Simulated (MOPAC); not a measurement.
## Run report: CH2ClNO2Si, geometry relaxation (part 1 of 2)

The run: geometry relaxation of CH2ClNO2Si. Method and program: PM7-, closed shell, COSMO solvent (MOPAC 23.2.5).

The atoms were displaced at random from an optimised geometry.

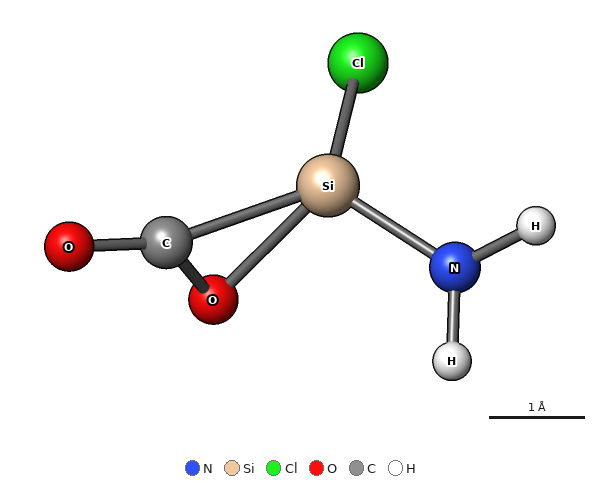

Fig. 1: The input geometry (ball-and-stick view, seen at a tilt).

Input file (calc.py):
```python
from ase.calculators.mopac import MOPAC
from ase.vibrations import Vibrations
from ase.optimize import BFGS
from ase import Atoms

mol = Atoms(
    ['N', 'Si', 'Cl', 'O', 'C', 'O', 'H', 'H'],
    positions=[
        [-0.142925, -1.419429, 0.308529],
        [0.549624, 0.055823, 0.137986],
        [2.428608, -0.038948, -0.441003],
        [-0.374821, 0.889444, -1.167344],
        [-0.462726, 1.587245, -0.103795],
        [-0.984169, 2.606554, 0.212501],
        [0.158511, -2.107586, 1.049323],
        [-1.098991, -1.612884, 0.031231],
    ],
)
calc = MOPAC(label="job", method="PM7-", task="1SCF GRADIENTS EPS=20 AUX(PRECISION=9) THREADS=1")
mol.calc = calc
opt = BFGS(mol, trajectory="opt.traj")
done = opt.run(fmax=0.05, steps=80)
print("converged:", done)
energy = mol.get_potential_energy()
print(f"heat of formation: {energy:.6f} eV")
homo, lumo = calc.get_homo_lumo_levels()
print(f"HOMO {homo:.3f} eV, LUMO {lumo:.3f} eV, gap {lumo - homo:.3f} eV")
print("final positions (A):")
for atom in mol:
    print(f"{atom.symbol:2s} {atom.x:11.6f} {atom.y:11.6f} {atom.z:11.6f}")
vib = Vibrations(mol, name="vib", delta=0.01)
vib.run()
vib.summary()
```

Run on 1 thread of Intel Xeon (Granite Rapids), 192 GiB of memory available, shared host.

Command:
```bash
export ASE_MOPAC_COMMAND="mopac PREFIX.mop > /dev/null 2>&1"
python calc.py
```

Output:
```
Step          Energy          fmax
BFGS:    0        -5.322635        3.566732
BFGS:    1        -5.668144        2.518785
BFGS:    2        -5.773540        2.509505
BFGS:    3        -5.876299        1.352285
BFGS:    4        -5.940266        0.806070
BFGS:    5        -5.985010        0.504874
BFGS:    6        -6.002258        0.494584
BFGS:    7        -6.016871        0.438536
BFGS:    8        -6.030802        0.406772
BFGS:    9        -6.043760        0.514928
BFGS:   10        -6.059224        0.577165
BFGS:   11        -6.069350        0.372568
BFGS:   12        -6.072150        0.145136
BFGS:   13        -6.073808        0.132921
BFGS:   14        -6.075773        0.186772
BFGS:   15        -6.079214        0.243025
BFGS:   16        -6.081743        0.232089
BFGS:   17        -6.084127        0.150021
BFGS:   18        -6.087001        0.155888
BFGS:   19        -6.089184        0.164602
BFGS:   20        -6.090685        0.146790
BFGS:   21        -6.092538        0.104174
BFGS:   22        -6.093508        0.107489
BFGS:   23        -6.095502        0.140392
BFGS:   24        -6.098341        0.140733
BFGS:   25        -6.100013        0.125676
BFGS:   26        -6.100934        0.110562
BFGS:   27        -6.100593        0.099825
BFGS:   28        -6.101362        0.084109
BFGS:   29        -6.099648        0.088937
BFGS:   30        -6.099570        0.055438
BFGS:   31        -6.099866        0.030243
converged: True
heat of formation: -6.099866 eV
HOMO -9.902 eV, LUMO -1.342 eV, gap 8.561 eV
final positions (A):
N    -0.189712   -1.478605    0.320962
Si    0.395628    0.039634   -0.135530
Cl    2.392171    0.042586   -0.174645
O    -0.450677    0.906752   -1.255998
C    -0.372869    1.642728   -0.021054
O    -0.861051    2.708502    0.162495
H     0.332804   -2.154053    0.879764
H    -1.173184   -1.747324    0.251434
---------------------
  #    meV     cm^-1
---------------------
  0    2.2i     17.7i
  1    1.4i     11.3i
  2    0.8i      6.4i
  3    0.5       4.2
  4    0.9       7.6
  5    2.6      21.3
  6   12.7     102.6
  7   23.3     188.1
  8   27.6     222.3
  9   28.3     228.2
 10   33.6     270.8
 11   42.6     343.8
 12   54.3     437.6
 13   58.1     468.8
 14   59.0     476.1
 15   71.0     573.0
 16   83.1     670.0
 17  108.4     874.1
 18  115.3     929.9
 19  129.7    1046.2
 20  191.5    1544.9
 21  233.7    1884.7
 22  329.4    2657.1
 23  334.9    2701.2
---------------------
Zero-point energy: 0.970 eV
```

Trajectory as extended XYZ (Å, eV, eV/Å), 26 of the 32 frames kept, from step=0 to step=31:
```
8
Properties=species:S:1:pos:R:3:forces:R:3 step=0 energy=-5.32264
N    -0.1429   -1.4194    0.3085   -0.2376  -2.6098   1.2793
Si    0.5496    0.0558    0.1380   -0.4319   2.5565  -2.4494
Cl    2.4286   -0.0389   -0.4410    0.6719   0.1955   0.3906
O    -0.3748    0.8894   -1.1673    0.5606  -2.1285  -1.9311
C    -0.4627    1.5872   -0.1038    0.5678   1.2663   2.9556
O    -0.9842    2.6066    0.2125   -0.3864   0.6088   0.1204
H     0.1585   -2.1076    1.0493   -0.2837   0.2250  -0.4852
H    -1.0990   -1.6129    0.0312   -0.4608  -0.1138   0.1196
8
Properties=species:S:1:pos:R:3:forces:R:3 step=1 energy=-5.66814
N    -0.1463   -1.4567    0.3268    0.3877   0.0665   0.1493
Si    0.5435    0.0923    0.1030   -1.1960   0.3169  -2.1940
Cl    2.4382   -0.0362   -0.4354    0.4827   0.1866   0.4301
O    -0.3668    0.8590   -1.1949    0.3246  -0.3345   0.7325
C    -0.4546    1.6053   -0.0616    1.0405  -0.8536   0.4358
O    -0.9897    2.6153    0.2142   -0.6365   0.9704   0.0685
H     0.1545   -2.1044    1.0424   -0.1028  -0.2101   0.1549
H    -1.1056   -1.6145    0.0329   -0.3002  -0.1423   0.2228
8
Properties=species:S:1:pos:R:3:forces:R:3 step=2 energy=-5.77354
N    -0.1406   -1.4688    0.3360    0.1701   0.9507  -0.4828
Si    0.5200    0.1110    0.0515   -0.1914  -1.3800  -1.0822
Cl    2.4502   -0.0318   -0.4258    0.0853   0.1955   0.4711
O    -0.3582    0.8423   -1.1917   -0.2757   0.2236   0.0076
C    -0.4332    1.5966   -0.0388   -0.6816   2.1683   1.0638
O    -1.0030    2.6356    0.2161    0.8353  -1.7407  -0.6869
H     0.1512   -2.1070    1.0427    0.0568  -0.2704   0.3922
H    -1.1133   -1.6176    0.0375    0.0013  -0.1470   0.3171
8
Properties=species:S:1:pos:R:3:forces:R:3 step=4 energy=-5.94027
N    -0.1352   -1.4541    0.3297   -0.2785  -0.1642   0.0560
Si    0.4991    0.0830   -0.0243    0.2057  -0.3050  -0.4014
Cl    2.4623   -0.0208   -0.4005   -0.0289   0.1632   0.3637
O    -0.3662    0.8410   -1.1956   -0.5066   0.6206  -0.0896
C    -0.4152    1.6229    0.0092    0.5208  -0.4842   0.0619
O    -1.0049    2.6288    0.2023   -0.0856   0.1143  -0.1393
H     0.1507   -2.1151    1.0537    0.0820   0.1757  -0.0663
H    -1.1175   -1.6254    0.0530    0.0909  -0.1204   0.2150
8
Properties=species:S:1:pos:R:3:forces:R:3 step=5 energy=-5.98501
N    -0.1405   -1.4526    0.3285   -0.2025  -0.3172   0.1953
Si    0.4943    0.0610   -0.0761    0.0841   0.2014  -0.1858
Cl    2.4682   -0.0105   -0.3770   -0.0330   0.1194   0.2640
O    -0.3842    0.8556   -1.2028   -0.2883   0.4125   0.0409
C    -0.3917    1.6257    0.0390    0.1668  -0.2677  -0.2448
O    -1.0082    2.6281    0.1911    0.2416  -0.2411  -0.0037
H     0.1525   -2.1144    1.0574    0.1230   0.2525  -0.1889
H    -1.1173   -1.6328    0.0672   -0.0916  -0.1598   0.1230
8
Properties=species:S:1:pos:R:3:forces:R:3 step=6 energy=-6.00226
N    -0.1458   -1.4552    0.3302   -0.0790  -0.1042   0.0790
Si    0.4941    0.0528   -0.1002   -0.0971   0.2375  -0.0839
Cl    2.4698   -0.0040   -0.3624   -0.0141   0.0924   0.2052
O    -0.3972    0.8691   -1.2059   -0.0965   0.1532   0.0641
C    -0.3799    1.6242    0.0476    0.1019  -0.3048  -0.3760
O    -1.0046    2.6224    0.1862    0.2138  -0.0843   0.1553
H     0.1556   -2.1102    1.0564    0.1563   0.1865  -0.1377
H    -1.1189   -1.6388    0.0755   -0.1853  -0.1762   0.0939
8
Properties=species:S:1:pos:R:3:forces:R:3 step=7 energy=-6.01687
N    -0.1510   -1.4571    0.3314   -0.0143   0.0959  -0.0689
Si    0.4933    0.0498   -0.1146   -0.1805   0.0977  -0.0037
Cl    2.4699    0.0019   -0.3492   -0.0028   0.0718   0.1620
O    -0.4079    0.8810   -1.2081    0.0284  -0.0667  -0.0140
C    -0.3719    1.6190    0.0455    0.0268  -0.2242  -0.3759
O    -0.9972    2.6160    0.1862    0.1581   0.0838   0.2714
H     0.1612   -2.1040    1.0534    0.1774   0.1053  -0.0606
H    -1.1232   -1.6463    0.0827   -0.1932  -0.1636   0.0898
8
Properties=species:S:1:pos:R:3:forces:R:3 step=9 energy=-6.04376
N    -0.1646   -1.4555    0.3279   -0.0137   0.1448  -0.1882
Si    0.4862    0.0466   -0.1324   -0.1067  -0.2049   0.0239
Cl    2.4676    0.0168   -0.3153   -0.0278   0.0286   0.0966
O    -0.4276    0.8987   -1.2189    0.1229  -0.3690  -0.3375
C    -0.3617    1.6025    0.0165   -0.2057   0.3143  -0.0048
O    -0.9695    2.6056    0.2045    0.1276   0.1706   0.2908
H     0.1839   -2.0847    1.0432    0.1448  -0.0182   0.0135
H    -1.1413   -1.6698    0.1019   -0.0414  -0.0662   0.1057
8
Properties=species:S:1:pos:R:3:forces:R:3 step=10 energy=-6.05922
N    -0.1731   -1.4531    0.3224   -0.0402  -0.0170  -0.1175
Si    0.4776    0.0422   -0.1459   -0.0053  -0.1794   0.0163
Cl    2.4662    0.0269   -0.2916   -0.0979   0.0023   0.0644
O    -0.4359    0.8998   -1.2327    0.0930  -0.3033  -0.3654
C    -0.3589    1.5981   -0.0014   -0.2635   0.4801   0.1821
O    -0.9502    2.6053    0.2235    0.1565   0.0484   0.1375
H     0.2014   -2.0730    1.0367    0.0844  -0.0315  -0.0232
H    -1.1539   -1.6860    0.1164    0.0730   0.0003   0.1058
8
Properties=species:S:1:pos:R:3:forces:R:3 step=11 energy=-6.06935
N    -0.1799   -1.4525    0.3170   -0.0236  -0.1428  -0.0301
Si    0.4689    0.0376   -0.1591    0.0247  -0.0370   0.0174
Cl    2.4637    0.0349   -0.2718   -0.1582  -0.0183   0.0386
O    -0.4400    0.8952   -1.2480    0.0486  -0.0984  -0.1989
C    -0.3591    1.5997   -0.0122   -0.1624   0.2842   0.1778
O    -0.9340    2.6085    0.2407    0.1177   0.0065  -0.0312
H     0.2160   -2.0646    1.0310    0.0285  -0.0300  -0.0669
H    -1.1625   -1.6986    0.1298    0.1248   0.0357   0.0932
8
Properties=species:S:1:pos:R:3:forces:R:3 step=12 energy=-6.07215
N    -0.1813   -1.4544    0.3148    0.0286  -0.1246  -0.0163
Si    0.4656    0.0366   -0.1624   -0.0321   0.0396   0.0195
Cl    2.4604    0.0363   -0.2665   -0.1396  -0.0213   0.0337
O    -0.4387    0.8910   -1.2544    0.0207   0.0304  -0.0603
C    -0.3613    1.6032   -0.0128   -0.0311   0.0268   0.0902
O    -0.9290    2.6121    0.2455    0.0502   0.0640  -0.0840
H     0.2202   -2.0635    1.0285    0.0204  -0.0379  -0.0665
H    -1.1627   -1.7009    0.1347    0.0828   0.0228   0.0837
8
Properties=species:S:1:pos:R:3:forces:R:3 step=14 energy=-6.07577
N    -0.1793   -1.4615    0.3102    0.0894  -0.0053  -0.0422
Si    0.4572    0.0367   -0.1671   -0.1150   0.0425   0.0432
Cl    2.4494    0.0370   -0.2576   -0.0511  -0.0172   0.0235
O    -0.4364    0.8894   -1.2632    0.0031   0.1440   0.1189
C    -0.3640    1.6066   -0.0082    0.0461  -0.1508  -0.0477
O    -0.9209    2.6207    0.2450    0.0076   0.0711  -0.1187
H     0.2267   -2.0656    1.0225    0.0515  -0.0658  -0.0297
H    -1.1596   -1.7031    0.1458   -0.0316  -0.0184   0.0525
8
Properties=species:S:1:pos:R:3:forces:R:3 step=15 energy=-6.07921
N    -0.1759   -1.4685    0.3045    0.0672   0.0455  -0.0533
Si    0.4471    0.0369   -0.1700   -0.1180   0.0174   0.0464
Cl    2.4373    0.0377   -0.2474    0.0292  -0.0113   0.0131
O    -0.4354    0.8932   -1.2694    0.0018   0.1485   0.1924
C    -0.3658    1.6072   -0.0050    0.0356  -0.1321  -0.1092
O    -0.9115    2.6287    0.2407   -0.0050   0.0584  -0.1130
H     0.2350   -2.0687    1.0157    0.0812  -0.0826  -0.0091
H    -1.1577   -1.7063    0.1584   -0.0920  -0.0438   0.0328
8
Properties=species:S:1:pos:R:3:forces:R:3 step=16 energy=-6.08174
N    -0.1723   -1.4763    0.2971    0.0115   0.0416  -0.0426
Si    0.4349    0.0370   -0.1720   -0.0716  -0.0206   0.0464
Cl    2.4239    0.0387   -0.2347    0.0959  -0.0052   0.0016
O    -0.4354    0.9007   -1.2746    0.0024   0.1080   0.2054
C    -0.3680    1.6068   -0.0041   -0.0031  -0.0338  -0.1308
O    -0.8993    2.6376    0.2346   -0.0152   0.0482  -0.0885
H     0.2468   -2.0728    1.0073    0.0937  -0.0811  -0.0085
H    -1.1573   -1.7114    0.1739   -0.1137  -0.0572   0.0170
```

The MOPAC run behind this (8 atoms in its input) took 3.6 s (wall time) on one thread of Intel Xeon 6975P-C (Granite Rapids). The machine was shared with other jobs.
